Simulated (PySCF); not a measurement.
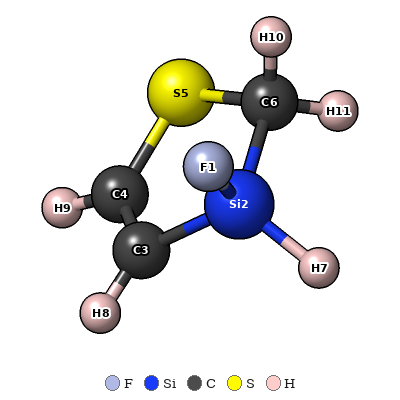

Geometry used (C₃H₅FSSi, SMILES F[Si@H]1C=CSC1).

Kohn-Sham orbital energies near the frontier, LC-wPBE/def2-SVPD in PySCF, at a PBE0-D3(BJ)/def2-SVP geometry (no frequency check), isolated molecule; empty levels in grey, levels within 0.03 eV side by side.

> Where do the frontier orbitals lie?

HOMO at −9.18 eV, LUMO at 1.25 eV, 10.43 eV apart.

> How far below the HOMO does the next level lie?

2.43 eV.

> List the levels with the atoms that carry most of them (a dash for levels above zero or within 0.03 eV of another, where shares mean little).

| orbital | energy (eV) | Löwdin shares |
| --- | --- | --- |
| LUMO+1 | 2.03 | – |
| LUMO | 1.25 | – |
| HOMO | −9.18 | S5 49 %, C3 21 %, C4 15 % |
| HOMO−1 | −11.61 | S5 34 %, C6 24 %, Si2 16 % |
| HOMO−2 | −12.10 | C3 30 %, Si2 20 %, F1 10 % |

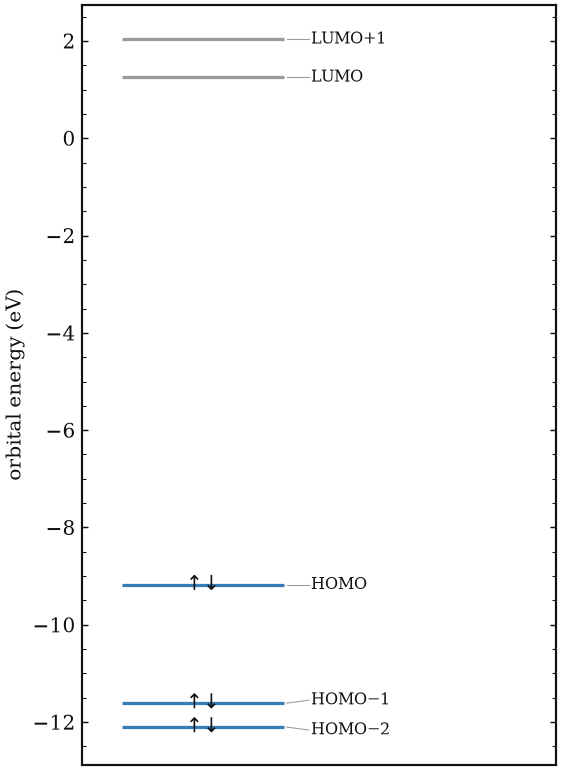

Note: empty levels above zero depend strongly on the basis.

Cost: the TDDFT LC-wPBE/def2-SVPD run behind this (11 atoms in its input) took 39 s of wall time on one thread of Intel Xeon 6975P-C, with a peak memory of 0.82 GiB. The host was shared with other jobs.
